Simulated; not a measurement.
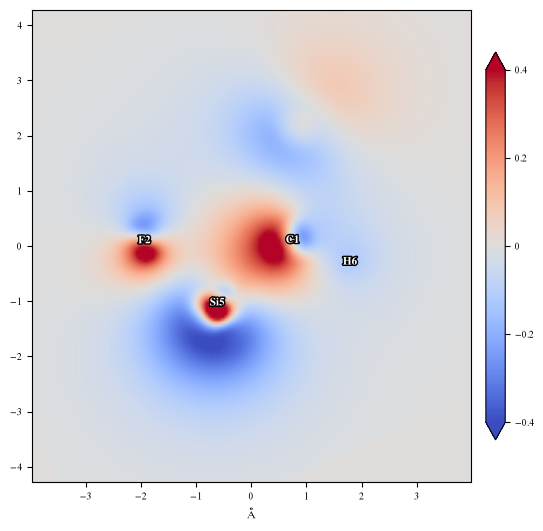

*CHFINaSi. The HOMO−1 on the plane of atoms Si5, C1 and H6 (values in Å⁻³ᐟ²; the overall sign is arbitrary).*

Geometry: r2SCAN-D4/def2-SVP; core potentials replace the inner electrons of I.

Level of theory: isolated molecule in a Gaussian basis; Kohn-Sham density functional theory, functional PBE0.

The calculation's input:

```
basis:
  gaussian:
    orbitals: def2-TZVPD
crystal:
  periodic: [false, false, false]
  atoms:
    - {symbol: C, position_ang: [-0.905272, -0.241930, -0.840818]}
    - {symbol: F, position_ang: [1.450380, -0.967306, 0.253684]}
    - {symbol: I, position_ang: [-1.958543, -0.019317, 1.066271]}
    - {symbol: Na, position_ang: [0.796297, 0.996941, 0.790545]}
    - {symbol: Si, position_ang: [0.632507, -1.009590, -1.289072]}
    - {symbol: H, position_ang: [-1.643940, -0.018219, -1.624460]}
hamiltonian:
  xc: {name: PBE0}
output:
  forces: true
  orbitals: {seedname: orbitals}
```

Command:

```sh
dft run input.yaml --threads 1 --pin off --max-ram 2610MiB --events-out events.jsonl --progress --plain --runs-dir runs
```

> Where does this orbital lie, and at what energy?

Its weight (Hirshfeld) is mainly on Si5 (about 60 %), C1 (about 15 %) and I3 (about 15 %). Its energy is −6.34 eV.

Time and hardware: the run behind this (6 atoms in its input) took 21 s of wall time on one thread of Arm Neoverse V1. The host was shared with other jobs. The program was a development build.
